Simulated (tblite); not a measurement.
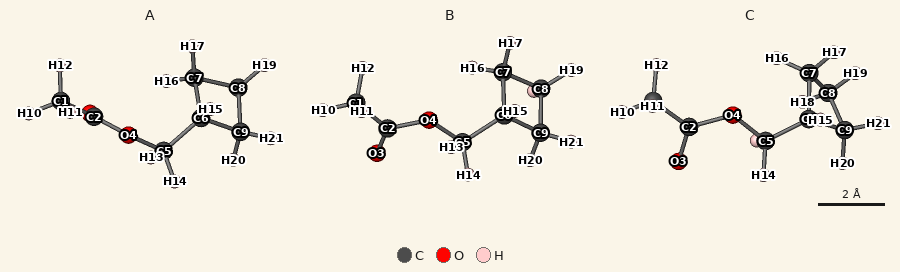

3 geometries from one relaxation of C₇H₁₂O₂, in shuffled order. The picture is a ball-and-stick view, seen at a tilt.

These are results of GFN2-xTB geometry optimisation, gas phase in tblite, not measurements. 

**Put them in the order of the run, from the start to the converged end.**

C, B, A. They are steps 0, 68, 165, at +85.5 kJ/mol, +4.18 kJ/mol relative to the last. O3 moves most after the best rigid fit: 1.68 Å. Largest moves by element: O 1.68 Å, H 1.35 Å, C 0.63 Å. Near-neighbour distances that change, for instance: C2–O3 1.261 → 1.203 Å, C2–O4 1.384 → 1.336 Å, C6–C9 1.492 → 1.539 Å, C6–H15 1.132 → 1.092 Å. Among the angles between lasting bonds that change: C1–C2–O4 123.6° → 110.8°, C1–C2–O3 118.0° → 124.8°, O3–C2–O4 118.4° → 124.4°. Among other motions, torsion angles change about O4–C5 by about 85°, C1–C2 by about 70°, C8–C9 by about 40°. After 165 geometry steps the energy has fallen by 85.5 kJ/mol.

Run time: the GFN2-xTB geometry optimisation behind this (21 atoms in its input) needed 0.93 s of wall time on one thread of Arm Neoverse V2, with a peak memory of 0.18 GiB. The host was shared with other jobs, which can slow a run.
